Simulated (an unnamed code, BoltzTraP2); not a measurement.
## KLiF2 (invented, started as alpha-NaFeO2): deformation potentials from strained cells

What does a small strain do to the gap and valleys of KLiF2 (invented, started as alpha-NaFeO2)? The cell was relaxed beforehand at this level; its volume lies 13.8 % under that of the starting entry.

Method: DFT LDA, scalar-relativistic, plane waves, PAW, in the unnamed code.

**1. Set-up**

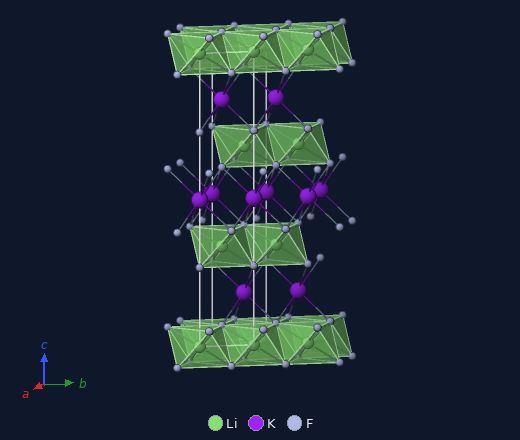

Start, viewed slightly off an axis; lithium green, potassium purple, fluorine light blue. 1×2×1 cells are drawn. This picture shows the conventional cell, with its axes. Some periodic images of atoms are drawn too.

**2. Tight relaxation**

The runs that follow take small differences, which need a base closer to rest than an ordinary relaxation gives.

input.yaml

```yaml
crystal:
  lattice:
    - [1.5828899521, 0.9138819399, 5.496078147]
    - [-1.5828899521, 0.9138819399, 5.496078147]
    - [0.0, -1.8277638799, 5.496078147]
  atoms:
    - { symbol: Li, position: [1.0, 0.0, 0.0] }
    - { symbol: K, position: [0.5, 0.5, 0.5] }
    - { symbol: F, position: [0.2692888395, 0.2692888395, 0.2692888395] }
    - { symbol: F, position: [0.7307111605, 0.7307111605, 0.7307111605] }
kpoints:
  mp_grid: { grid: [9, 9, 9] }
hamiltonian:
  xc: lda
scf:
  occupations: { method: fixed }
output:
  forces: true
  stress: true
  eigenvalues: true
relax:
  adjacent_minimum: "off"
  f_tol: 0.001
  max_steps: 60
  cell: { stress_tol: 0.01 }
```

Command:

```console
> dft run input.yaml --threads 2 --pin off --max-ram 5120MiB --backend cpu --events-out ev --progress --plain --runs-dir out
```

Numbers of over 12 decimals in the logs are rounded to 6 here.

The program printed:

```text
[...]
cell:  # Å, volume = 47.6708 Å³
    - [1.582324, 0.913555, 5.496310]
    - [-1.582324, 0.913555, 5.496310]
    - [0, -1.827111, 5.496310]
  atoms:
    - { symbol: Li, position: [1.0, 0.0, 0.0] }
    - { symbol: K, position: [0.500000, 0.500000, 0.500000] }
    - { symbol: F, position: [0.269321, 0.269321, 0.269321] }
    - { symbol: F, position: [0.730679, 0.730679, 0.730679] }
[key lines of the parts left out:]
SCF converged after 6 iterations
Free energy (F): -3290.901663 eV
Fermi energy:    2.294816 eV
P = ⅓ Tr σ = -0.0037 GPa (-0.037 kbar)
```

Wall time 6.4 s (2 threads of Arm Neoverse V2, shared host); peak memory 0.35 GiB.

Little changed from the start: no atom moved by 0.005 Å and no cell edge by 0.1 %.

This step gave:

| Property | Result |
| --- | --- |
| free energy | -3290.9017 eV |
| pressure | -0.003725 GPa |
| energy per atom | -822.7254 eV |
| volume per atom | 11.92 Å³ |
| VBM k | 0, 0, 0 |
| CBM k | 0, 0, 0 |
| gap on the ground-state mesh | 6.792 eV |
| direct gap on the ground-state mesh | 6.792 eV |

**3. Effective masses**

Central differences along 13 directions give the curvature at each extremum. Two step lengths are used, which the caption names.

input.yaml

```yaml
crystal:
  lattice:
    - [1.5823243149, 0.9135553691, 5.4963102536]
    - [-1.5823243149, 0.9135553691, 5.4963102536]
    - [0.0, -1.8271107383, 5.4963102535]
  atoms:
    - { symbol: Li, position: [1.0, 0.0, 0.0] }
    - { symbol: K, position: [0.5, 0.5, 0.5] }
    - { symbol: F, position: [0.2693214079, 0.2693214079, 0.2693214079] }
    - { symbol: F, position: [0.7306785921, 0.7306785921, 0.7306785921] }
kpoints:
  mp_grid: { grid: [9, 9, 9] }
hamiltonian:
  xc: lda
scf:
  occupations: { method: gaussian, width: 0.01 }
  n_extra_bands: 10
output:
  eigenvalues: true
  eigenstates:
    kpoints:
      - [0.0, 0.0, 0.0]
      - [0.002014678, -0.002014678, 0.0]
      - [0.001163175, 0.001163175, -0.00232635]
      - [0.00699812, 0.00699812, 0.00699812]
      - [0.002247081, -0.000602104, -0.001644978]
      - [0.000602104, -0.002247081, 0.001644978]
      - [0.00637301, 0.003523825, 0.004948418]
      - [-0.003523825, -0.00637301, -0.004948418]
      [... 204 more points cut here ...]
checkpoint:
  read: start.run
  write: ck
  compress: false
  write_wavefunctions: false
  write_every: 100000
```

The program printed:

```text
[...]
Crystal: 4 atoms, lattice volume = 47.671 Å³
Basis set: ecut = 420 eV, 919 PW (Γ), FFT grids on a1−a3, a2−a3, a3
Bands: 23, of which v1, the nominal top of the filled ones, is band 13 counted from 1 (12 counted from 0)
Symmetry: 12 space group operations
[...]
k-points: 85 of 729
[...]
--- Band table (eV; the first three rows and the last of 85) ---
  k-point 0: bands = [... 9 lower, 1.7462, 2.0952, 2.0952, 2.2948, 9.0865, 11.4611, 12.4932, 13.5520, ... 6 higher]
  k-point 1: bands = [... 9 lower, 1.6816, 1.9207, 2.0965, 2.2199, 9.5167, 11.6919, 12.2414, 13.6537, ... 6 higher]
  k-point 2: bands = [... 9 lower, 1.5290, 1.5357, 2.0764, 2.0927, 10.4709, 11.5145, 12.5896, 13.9065, ... 6 higher]
  k-point 84: bands = [... 9 lower, 1.8196, 1.9320, 1.9564, 1.9923, 10.0550, 11.7795, 11.9476, 13.1787, ... 6 higher]
[key lines of the parts left out:]
SCF converged after 3 iterations
Free energy (F): -3290.901663 eV
Fermi energy:    5.690663 eV
```

Run time: 4.6 s. Hardware: 2 threads; peak memory 0.35 GiB; 8.9 s of CPU time.

This step gave:

```
gap                             : 6.792 eV
least direct gap at the extrema : 6.792 eV
```

Principal masses from central differences at 0.008 and 0.03 1/Å; none where several bands meet, where no mass tensor could be fitted or where the gap at the point is too small for a parabola. Band extrema:

```tsv
band	point	k1	k2	k3	valleys in the zone	degeneracy	E - E_VBM (eV)	direct gap there (eV)	m1 (m_e)	m2 (m_e)	m3 (m_e)	DOS mass of one valley (m_e)	conductivity mass (m_e)	non-parabolicity (1/eV)
conduction	Γ	0	0	0	1	1	6.792	6.792	0.55	0.553	0.862	0.64	0.627	-
conduction	F	0	-0.5	-0.5	3	1	7.681	8.132	0.517	1.11	13.6	1.98	1.03	-
valence	Γ	0	0	0	1	1	0	6.792	0.694	4.33	4.56	2.39	1.59	-
valence	(0.24,0.38,0.64)	0.2435	0.3806	-0.3618	12	1	-0.0996	8.722	1.25	4.21	9.71	3.71	2.63	-
```

The refined gap is 6.792 eV, within a few meV of the value on the ground-state mesh.

**4. Strained cell: uniform, +0.5 %**

Uniform scaling of the cell gives the volume potentials and the stiffness against it.

The cell differs from the one that the last finished run ended in (a 5.792 → 5.821 Å, b 5.792 → 5.821 Å, c 5.792 → 5.821 Å).

input.yaml

```yaml
crystal:
  lattice:
    - [1.5902359364, 0.918123146, 5.5237918048]
    - [-1.5902359364, 0.918123146, 5.5237918048]
    - [0.0, -1.836246292, 5.5237918048]
  atoms:
    - { symbol: Li, position: [1.0, 0.0, 0.0] }
    - { symbol: K, position: [0.5, 0.5, 0.5] }
    - { symbol: F, position: [0.2693214079, 0.2693214079, 0.2693214079] }
    - { symbol: F, position: [0.7306785921, 0.7306785921, 0.7306785921] }
kpoints:
  mp_grid: { grid: [6, 6, 6] }
hamiltonian:
  xc: lda
scf:
  occupations: { method: gaussian, width: 0.01 }
  n_extra_bands: 7
output:
  forces: true
  stress: true
  eigenvalues: true
  eigenstates: { kpoints: [[0.0, 0.0, 0.0], [0.0, 0.0, 0.0]] }
  write_potential: true
  volumetric_format: npy
relax:
  adjacent_minimum: "off"
  f_tol: 0.002
  max_steps: 30
```

The program printed:

```text
[...]
--- Relaxed structure (3 steps of the walk, 3 accepted, 0 SCFs on fresh bases) ---
  F+E_penalty+E_count = -3290.89976952 eV   max|allowed force component| = 4.810e-5 eV/Å
  atoms:
    - { symbol: Li, position: [1.0, 5.551115123125783e-17, 0.0] }
    - { symbol: K, position: [0.500000, 0.500000, 0.500000] }
    - { symbol: F, position: [0.269054, 0.269054, 0.269054] }
    - { symbol: F, position: [0.730946, 0.730946, 0.730946] }
[key lines of the parts left out:]
SCF converged after 4 iterations
Free energy (F): -3290.899770 eV
Fermi energy:    5.508006 eV
P = ⅓ Tr σ = -0.8062 GPa (-8.062 kbar)
```

Elapsed: 2.6 s, on 2 threads; peak memory 0.31 GiB; 5 s of CPU time.

Hardly anything moved in the relaxation; the energy changed by under 0.2 meV an atom.

From the run's Fermi level; bands 1 to 13 are filled. Levels at the listed points:

```tsv
k1	k2	k3	band 11 (eV)	band 12 (eV)	band 13 (eV)	band 14 (eV)	band 15 (eV)	band 16 (eV)
0	0	0	-3.549	-3.549	-3.363	3.363	5.771	6.766
0	0	0	-3.549	-3.549	-3.363	3.363	5.771	6.766
```

The pressure is -0.81 GPa.

**5. Strained cell: uniform, -0.5 %**

The same strain reversed: the difference of the two runs gives the linear term.

The cell differs from the one that the last finished run ended in (a 5.821 → 5.763 Å, b 5.821 → 5.763 Å, c 5.821 → 5.763 Å).

input.yaml: that of step 4 with these lines changed.

```diff
@@ -2,5 +2,5 @@
   lattice:
-    - [1.5902359364, 0.918123146, 5.5237918048]
-    - [-1.5902359364, 0.918123146, 5.5237918048]
-    - [0.0, -1.836246292, 5.5237918048]
+    - [1.5744126933, 0.9089875923, 5.4688287023]
+    - [-1.5744126933, 0.9089875923, 5.4688287023]
+    - [0.0, -1.8179751846, 5.4688287023]
   atoms:
```

The program printed:

```text
[...]
Crystal: 4 atoms, lattice volume = 46.959 Å³
Basis set: ecut = 420 eV, 895 PW (Γ), FFT grids on a1−a2, a2, −a2+a3
Bands: 20, of which v1, the nominal top of the filled ones, is band 13 counted from 1 (12 counted from 0)
Symmetry: 12 space group operations
[...]
k-points: 32 of 216
[...]
--- Relaxed structure (3 steps of the walk, 3 accepted, 0 SCFs on fresh bases) ---
  F+E_penalty+E_count = -3290.89985470 eV   max|allowed force component| = 7.172e-5 eV/Å
  atoms:
    - { symbol: Li, position: [1.0, 5.551115123125783e-17, 0.0] }
    - { symbol: K, position: [0.500000, 0.500000, 0.500000] }
    - { symbol: F, position: [0.269586, 0.269586, 0.269586] }
    - { symbol: F, position: [0.730414, 0.730414, 0.730414] }
[key lines of the parts left out:]
SCF converged after 4 iterations
Free energy (F): -3290.899855 eV
Fermi energy:    5.877107 eV
P = ⅓ Tr σ = 0.8626 GPa (8.626 kbar)
```

Elapsed: 2.5 s, on 2 threads; peak memory 0.31 GiB.

No atom moved by 0.005 Å in the relaxation.

From the run's Fermi level; bands 1 to 13 are filled. Levels at the listed points:

```tsv
k1	k2	k3	band 11 (eV)	band 12 (eV)	band 13 (eV)	band 14 (eV)	band 15 (eV)	band 16 (eV)
0	0	0	-3.644	-3.644	-3.43	3.43	5.771	6.839
0	0	0	-3.644	-3.644	-3.43	3.43	5.771	6.839
```

The pressure is 0.86 GPa.

**6. Strained cell: along x, +0.5 %**

A stretch along x gives the potentials and stresses for that axis.

input.yaml: that of step 5 with these lines changed.

```diff
@@ -2,5 +2,5 @@
   lattice:
-    - [1.5744126933, 0.9089875923, 5.4688287023]
-    - [-1.5744126933, 0.9089875923, 5.4688287023]
-    - [0.0, -1.8179751846, 5.4688287023]
+    - [1.5902359364, 0.9135553691, 5.4963102536]
+    - [-1.5902359364, 0.9135553691, 5.4963102536]
+    - [0.0, -1.8271107383, 5.4963102535]
   atoms:
```

The program printed:

```text
[...]
Crystal: 4 atoms, lattice volume = 47.909 Å³
Basis set: ecut = 420 eV, 935 PW (Γ), FFT grids on a1−a2, a2, −a2+a3
Bands: 20, of which v1, the nominal top of the filled ones, is band 13 counted from 1 (12 counted from 0)
Symmetry: 4 space group operations
[...]
k-points: 68 of 216
[...]
--- Relaxed structure (3 steps of the walk, 3 accepted, 0 SCFs on fresh bases) ---
  F+E_penalty+E_count = -3290.90133341 eV   max|allowed force component| = 8.497e-4 eV/Å
  atoms:
    - { symbol: Li, position: [1.0, 1.1102230246251565e-16, 0.0] }
    - { symbol: K, position: [0.500000, 0.500000, 0.500000] }
    - { symbol: F, position: [0.268226, 0.268226, 0.271287] }
    - { symbol: F, position: [0.731774, 0.731774, 0.728713] }
[key lines of the parts left out:]
SCF converged after 5 iterations
Free energy (F): -3290.901333 eV
Fermi energy:    5.632132 eV
P = ⅓ Tr σ = -0.2485 GPa (-2.485 kbar)
```

Elapsed: 5 s, on 2 threads; peak memory 0.34 GiB; 9.6 s of CPU time.

Relaxation path:

```tsv
step	energy less that of the first step (eV)	largest force component (eV/Å)
1	0.0000	0.0148
2	-0.0001	0.0107
3	-0.0001	0.0008
```

The run keeps the 4 symmetry operations that it works with, so distortions that break them were not tested.

Final coordinates:

```
Li K F
1.0
     1.59024    0.91356    5.49631
    -1.59024    0.91356    5.49631
     0.00000   -1.82711    5.49631
Li K F
1 1 2
Direct
  0.00000 0.00000 0.00000
  0.50000 0.50000 0.50000
  0.26823 0.26823 0.27129
  0.73177 0.73177 0.72871
```

From the run's Fermi level; bands 1 to 13 are filled. Levels at the listed points:

```tsv
k1	k2	k3	band 11 (eV)	band 12 (eV)	band 13 (eV)	band 14 (eV)	band 15 (eV)	band 16 (eV)
0	0	0	-3.589	-3.585	-3.386	3.386	5.777	6.786
0	0	0	-3.589	-3.585	-3.386	3.386	5.777	6.786
```

From the first step to the last the energy fell by 0.000 eV, and the largest move was 0.006 Å (F4 and 1 other atom alike).

**7. Strained cell: along x, -0.5 %**

The opposite sign, so that central differences cancel the even orders.

input.yaml: that of step 6 with these lines changed.

```diff
@@ -2,4 +2,4 @@
   lattice:
-    - [1.5902359364, 0.9135553691, 5.4963102536]
-    - [-1.5902359364, 0.9135553691, 5.4963102536]
+    - [1.5744126933, 0.9135553691, 5.4963102536]
+    - [-1.5744126933, 0.9135553691, 5.4963102536]
     - [0.0, -1.8271107383, 5.4963102535]
```

The program printed:

```text
[...]
Crystal: 4 atoms, lattice volume = 47.432 Å³
Basis set: ecut = 420 eV, 907 PW (Γ), FFT grids on a1−a2, a2, −a2+a3
Bands: 20, of which v1, the nominal top of the filled ones, is band 13 counted from 1 (12 counted from 0)
Symmetry: 4 space group operations
[...]
k-points: 68 of 216
[...]
--- Relaxed structure (3 steps of the walk, 3 accepted, 0 SCFs on fresh bases) ---
  F+E_penalty+E_count = -3290.90139415 eV   max|allowed force component| = 8.223e-4 eV/Å
  atoms:
    - { symbol: Li, position: [1.0, 5.551115123125783e-17, 0.0] }
    - { symbol: K, position: [0.5, 0.5, 0.500000] }
    - { symbol: F, position: [0.270394, 0.270394, 0.267390] }
    - { symbol: F, position: [0.729606, 0.729606, 0.732610] }
[key lines of the parts left out:]
SCF converged after 5 iterations
Free energy (F): -3290.901394 eV
Fermi energy:    5.749693 eV
P = ⅓ Tr σ = 0.2506 GPa (2.506 kbar)
```

Elapsed: 4.8 s, on 2 threads; peak memory 0.34 GiB.

Relaxation path:

```tsv
step	energy less that of the first step (eV)	largest force component (eV/Å)
1	0.0000	0.0149
2	-0.0001	0.0108
3	-0.0001	0.0008
```

Forces are held to the 4 operations that the run works with; a distortion that breaks them can't arise in this run.

The relaxed structure:

```xyz
4
Lattice="1.5744 0.9136 5.4963 -1.5744 0.9136 5.4963 0.0000 -1.8271 5.4963" Properties=species:S:1:pos:R:3 pbc="T T T"
Li    1.5744    0.9136    5.4963
K     0.0000    0.0000    8.2445
F     0.0000    0.0055    4.4420
F     0.0000   -0.0055   12.0469
```

From the run's Fermi level; bands 1 to 13 are filled. Levels at the listed points:

```tsv
k1	k2	k3	band 11 (eV)	band 12 (eV)	band 13 (eV)	band 14 (eV)	band 15 (eV)	band 16 (eV)
0	0	0	-3.607	-3.603	-3.406	3.406	5.764	6.82
0	0	0	-3.607	-3.603	-3.406	3.406	5.764	6.82
```

(Part 1 of 2 ends here.)

[Launcher and loader lines and one remark on files are left out of these logs.]

[Logs are printed without paths, hosts, clocks, repeated set-up lines and the standing remarks that a program may print on its own settings, such as how far it seeks lower states.]

[Hosts, paths, dates, database ids (printed as entryN), source tags and the programs' standing remarks are cut or masked in the printed files.]
